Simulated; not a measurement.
The input:

```
crystal:
  lattice:
    - [-1.7623661683, 3.4764724019, 3.0006971224]
    - [1.7623661683, -3.4764724019, 3.0006971224]
    - [1.7623661683, 3.4764724019, -3.0006971224]
  atoms:
    - { symbol: Zr, position: [0.4496629368, 0.9496629368, 0.5] }
    - { symbol: V, position: [0.9658170322, 0.9658170322, 0.0], spin: 1.27 }
    - { symbol: Se, position: [0.035763226, 0.2923693057, 0.7433939203] }
    - { symbol: Se, position: [0.5489753854, 0.2923693057, 0.2566060797] }
basis:
  ecutwfc: 420
kpoints:
  mp_grid: { grid: [16, 16, 16] }
  band_path:
    path:
      - [[0.0, 0.0, 0.0], [0.5, -0.5, 0.5], [0.31424728, -0.31424728, 0.68575272]]
      - [[-0.31424728, 0.31424728, 0.31424728], [0.0, 0.0, 0.0], [0.43625449, 0.43625449, -0.43625449]]
      - [[0.56374551, -0.43625449, 0.43625449], [0.5, -0.5, 0.5]]
      - [[0.0, 0.0, 0.0], [0.0, 0.5, 0.0], [0.25, 0.25, 0.25], [0.5, 0.0, 0.0], [0.0, 0.0, 0.0], [0.0, 0.0, 0.5], [0.25, 0.25, 0.25]]
    npoints: 14
hamiltonian:
  xc: pbe
scf:
  occupations: { method: gaussian, width: 0.1 }
  n_extra_bands: 10
output:
  forces: true
  stress: true
  eigenvalues: true
  populations: true
  dos: { projected: true, de: 0.02, nscf_kmesh: { grid: [20, 20, 20] } }
  bader: true
  write_density: true
  write_potential: true
  elf: true
  volumetric_format: npy
magnetization:
  spin_polarized: true
checkpoint:
  read: start.run
  write: ck
  compress: false
  write_wavefunctions: false
  write_every: 100000
```

Run as:
```bash
dft run input.yaml --threads 1 --pin off --max-ram 2560MiB --backend cpu --events-out ev --progress --plain --runs-dir out
```

What does the calculation give for the electronic structure? The path is Γ–X–F0|Σ0–Γ–Λ0|G0–X|Γ–R–W–S–Γ–T–W.

A metal: bands cross the Fermi level along this path. At R the nearest levels lie 0.07 eV below and 0.38 eV above the Fermi level. The density of states at the Fermi level is about 2.6 per eV and cell (mean within 0.25 eV), or 0.66 per atom. By projected weight, the states within 0.3 eV of the Fermi level are V 3d (75 %) and Zr 4d (15 %).

The structure is an invented one, so it need not be a known or stable phase.

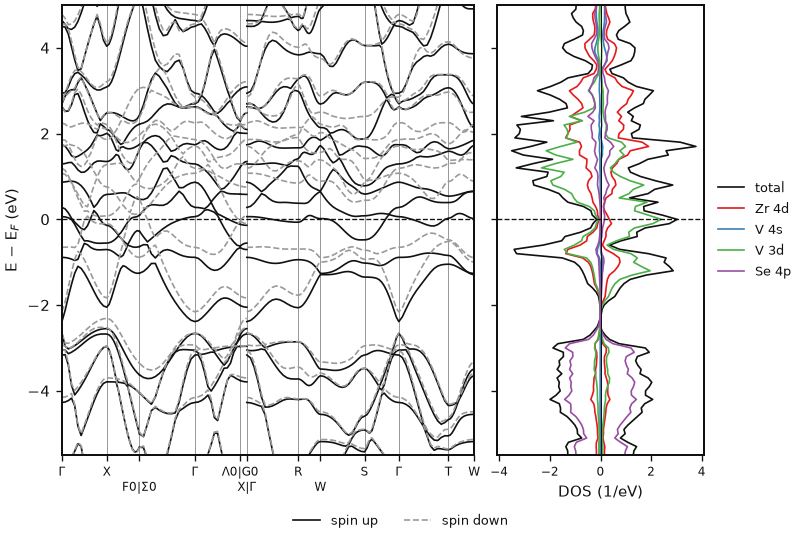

Band structure and density of states. Energies are counted from the Fermi level. The partial curves are projected on Löwdin-orthogonalised atomic shells. Spin-down states are drawn negative.

Cost: the run behind this (4 atoms in its input, 2 SCF iterations) needed 6 min (wall time) on one thread of AMD EPYC 9R45 (Zen 5), with a peak memory of 2.5 GiB. The host was shared, and the program was a development build.
